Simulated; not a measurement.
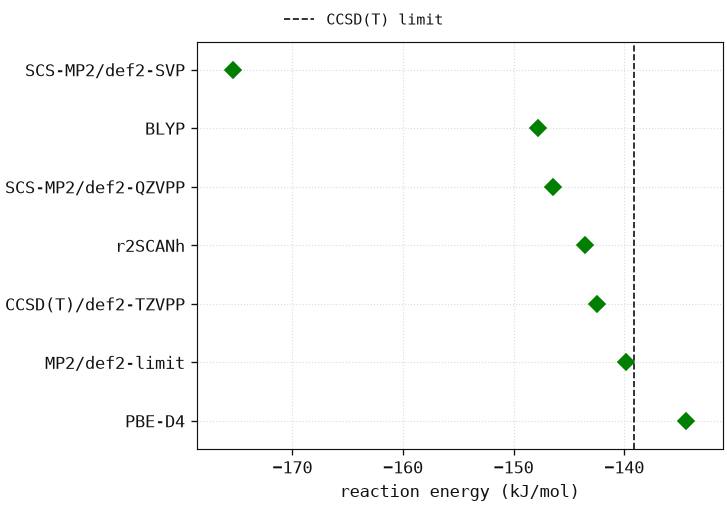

Electronic reaction energy of BGeSiH₇ ([BH2][GeH2][SiH3]) + AlHOCl₂ ([OH][Al]([Cl])[Cl]) → AlBH₂OCl₂ (B[O][Al]([Cl])[Cl]) + GeSiH₆ ([SiH3][GeH3]) (SMILES in brackets) at several levels (functionals in def2-TZVPP unless a basis is named), isolated molecules at PBE0-D4 triple-zeta geometries, minima by their frequencies, no zero-point or thermal terms. The line is frozen-core CCSD(T) at the basis limit (MP2 extrapolated from triple and quadruple zeta, plus CCSD(T) less MP2 in a smaller set). No dispersion term is added to BLYP and r2SCANh. The distance of SCS-MP2/def2-SVP, SCS-MP2/def2-QZVPP and CCSD(T)/def2-TZVPP to the limit includes basis error.

What do zero-point energy and temperature add?

Answer. Zero-point change −2.7 kJ/mol; at 298.15 K and 1 bar the CCSD(T) limit plus thermal terms gives an enthalpy of reaction of −141.7 and a free energy of −138.3 kJ/mol (harmonic PBE0-D4 modes, ideal gas).

Which level comes closest to the line (CCSD(T) limit), and which misses most?

Answer. Closest MP2/def2-limit (−139.9 kJ/mol), against −139.1 kJ/mol; farthest SCS-MP2/def2-SVP (−175.4 kJ/mol).

Known limits of this run: no scalar relativity up to krypton; outer-core shells are correlated without core-valence functions, which makes the correlated values less sure; one conformer of each flexible molecule.
